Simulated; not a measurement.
## Ligand exchange: Si(CH3)(NH2)3 + SiH3(CN) → Si(CH3)(NH2)2(SiH3) + CH2N2

Gas-phase species: Si(CH3)(NH2)3, singlet; SiH3(CN) (silyl cyanide), singlet; Si(CH3)(NH2)2(SiH3), singlet; CH2N2 (cyanamide) `N#CN`, singlet. The partners trade NH2 for SiH3: Si–NH2 and C–SiH3 bonds give way to Si–SiH3 and C–NH2.

Shapes, held fixed at every level: PBE0-D4/def2-TZVP. Flexible molecules stand in one conformer, not always the lowest. Programs: an electronic-structure code. Electronic energies: no zero-point or thermal term.

```tsv
level	kind	ΔE (kJ/mol)	less CCSD(T)/CBS estimate
PBE-D4/def2-TZVPP	GGA	+119.2	-46.0
r2SCAN-D4/def2-TZVPP	meta-GGA	+142.1	-23.1
PBE0-D4/def2-TZVPP	global hybrid	+128.8	-36.4
wB97M-V/def2-TZVPP	range-separated hybrid	+159.7	-5.5
wB97X-V/def2-TZVPP	range-separated hybrid	+148.4	-16.8
B2PLYP/def2-TZVPP	double hybrid	+158.7	-6.5
MP2/def2-TZVPP	perturbation theory	+171.8	+6.6
CCSD(T)/CBS estimate	coupled cluster or CI	+165.2	0.0
```

The highest level, CCSD(T)/CBS estimate, gives ΔE = +165.2 kJ/mol; the levels span +119.2 to +171.8. The column of differences is taken from that level and isn't an error. No measured value is set beside it here. The CBS estimate extrapolates MP2 from def2-TZVPP and def2-QZVPP and adds CCSD(T) − MP2 in the triple-zeta set, cores frozen.

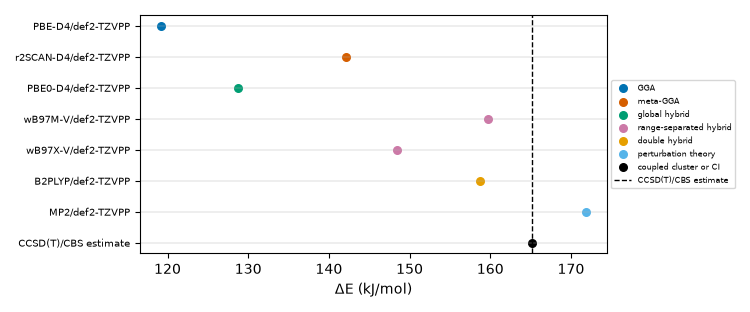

The values of the table, level by level.

Time and hardware: 35 timed runs behind this (inputs of 5 to 15 atoms) took 0.65 s to 2.9 min of wall time each (median 3.1 s), on 2 to 4 threads of various AMD EPYC, Arm Neoverse and Intel Xeon processors, plus one NVIDIA H100 GPU for 8 of the runs. The hosts and some GPUs were shared, so the times are rough. The program was a development build.
